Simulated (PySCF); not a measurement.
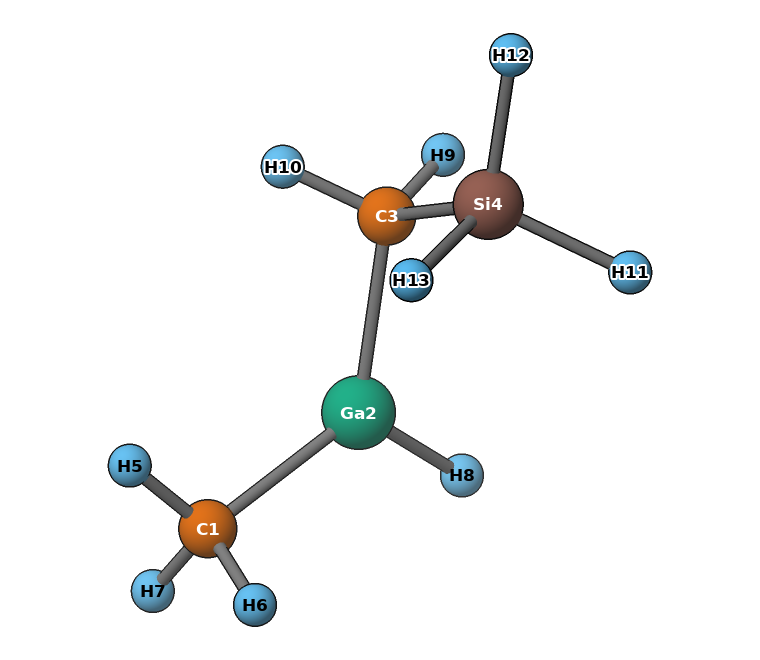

Computed geometry: PBE0-D3(BJ)/def2-SVP optimisation. No frequency run is at hand to confirm it as a minimum. Properties computed with delta-SCF UKS SCAN, pcX-1 on the ionised atom, pcseg-1 elsewhere, spin-free X2C (PySCF 2.14.0).

Give the core-electron binding energies (to vacuum; p and d levels without spin–orbit splitting) of C1 1s, C3 1s, Si4 1s, Si4 2p.

```json
{"atom": "C1", "level": "1s", "binding energy (eV)": "289.9"}
{"atom": "C3", "level": "1s", "binding energy (eV)": "289.6"}
{"atom": "Si4", "level": "1s", "binding energy (eV)": "1846.4"}
{"atom": "Si4", "level": "2p", "binding energy (eV)": "106.9"}
```

Timing: the PySCF run behind this (13 atoms in its input) took 22 s on one thread of Arm Neoverse V1, with a peak memory of 0.53 GiB. The host was shared with other jobs.
